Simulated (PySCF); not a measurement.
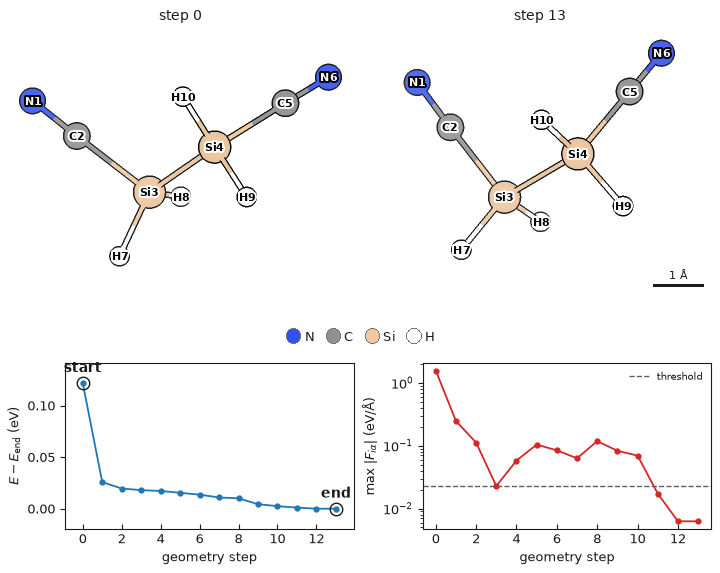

First and last geometry of a relaxation of C₂H₄N₂Si₂, with the history of the run. Style: ball-and-stick. Shown at a tilt.

The start comes from GFN2-xTB.

Method: PBE0-D3(BJ)/def2-SVP geometry optimisation, gas phase (PySCF 2.14.0, density-fitted response routines). 

> Did the run converge, and what did it change?

It converged. After 13 geometry steps the energy has fallen by 0.122 eV. The largest force component goes from 1.6 to 0.0063 eV/Å. The forces were under the threshold at step 3 (counted from 0), but the run went on from there. The largest moves after the best rigid fit, 0.72 Å, are those of N1 and N6. By element the largest moves are N 0.72 Å, H 0.55 Å, C 0.38 Å, Si 0.16 Å. Among the contacts that change: Si3–Si4 2.323 → 2.347 Å, Si3–H8 1.465 → 1.488 Å, Si3–H7 1.467 → 1.489 Å, C5–N6 1.146 → 1.160 Å. Among the angles between lasting bonds that change: Si3–Si4–H10 116.1° → 111.4°, Si4–Si3–H8 115.8° → 111.6°, C5–Si4–H9 104.0° → 107.7°. Among other motions, groups turn about Si3–Si4 by about 35°. The run took of the order of 100 core-seconds on a shared host.
